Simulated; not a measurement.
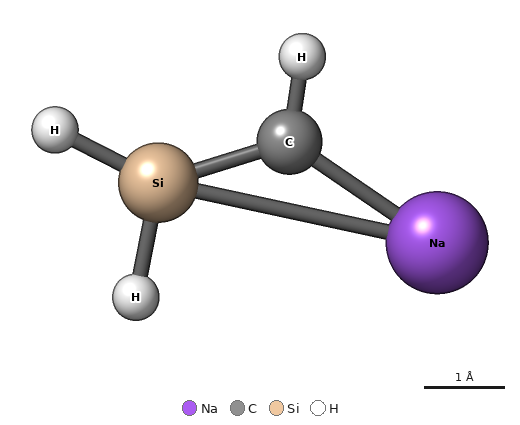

This is the input geometry for a relaxation of CH$_{3}$NaSi. A ball-and-stick model, seen at a tilt.

Method: RKS PBE0-D4/def2-TZVP.

The input:
```yaml
crystal:
  periodic: [false, false, false]
  atoms:
    - {symbol: Na, position_ang: [-1.935730, -1.018590, -1.696100]}
    - {symbol: C, position_ang: [-0.431760, -0.748930, -0.008960]}
    - {symbol: Si, position_ang: [0.591250, 0.616150, 0.306400]}
    - {symbol: H, position_ang: [-0.322320, -1.590620, 0.679350]}
    - {symbol: H, position_ang: [0.488910, 1.788490, -0.594180]}
    - {symbol: H, position_ang: [1.609650, 0.953490, 1.313490]}
basis:
  gaussian: {orbitals: def2-TZVP}
hamiltonian: {xc: pbe0, dispersion: d4}
relax: {f_tol: 0.005, max_steps: 200}
```

What does the optimiser find from here?

The atom that moves furthest after the best rigid fit is Na1 (0.24 Å). Largest moves by element: Na 0.24 Å, H 0.14 Å, C 0.09 Å, Si 0.08 Å. Near-neighbour distances that change, for instance: Na1–Si3 3.615 → 3.366 Å, C2–Si3 1.735 → 1.700 Å, Na1–C2 2.276 → 2.248 Å, Si3–H6 1.471 → 1.497 Å. Among the angles between lasting bonds that change: Na1–C2–Si3 128.1° → 116.3°, Na1–C2–H4 116.2° → 126.5°, C2–Si3–H6 135.5° → 131.2°. Over 6 accepted moves (7 points after the start) the energy falls by 1.50 kcal/mol. The largest force component goes from 1 to 0.0017 eV/Å. The line search rejected the trial step at point 4 of the run, counted from 0.

Step by step:

```tsv
step	E − E(0), kcal/mol	largest force component, eV/Å	note
0	0.00	1.0140	
1	-1.26	0.4368	
2	-1.41	0.1018	
3	-1.43	0.0667	
4	-1.38	0.2141	rejected
5	-1.48	0.0286	
6	-1.50	0.0296	
7	-1.50	0.0017
```

Final geometry:

```xyz
6

Na   -1.8255   -0.8033   -1.6927
C    -0.4067   -0.8144    0.0509
Si    0.5364    0.5835    0.2634
H    -0.2659   -1.6252    0.7688
H     0.3942    1.7301   -0.6822
H     1.5676    0.9293    1.2918
```

After the run, drawn alike:

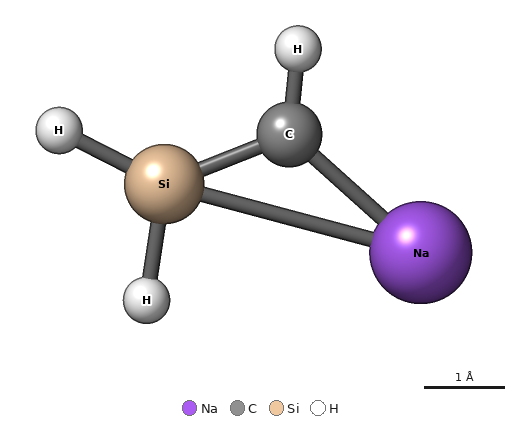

Timing: the run behind this (6 atoms in its input) took 16 s (wall time) on 2 threads (processor not recorded). The program was a development build.
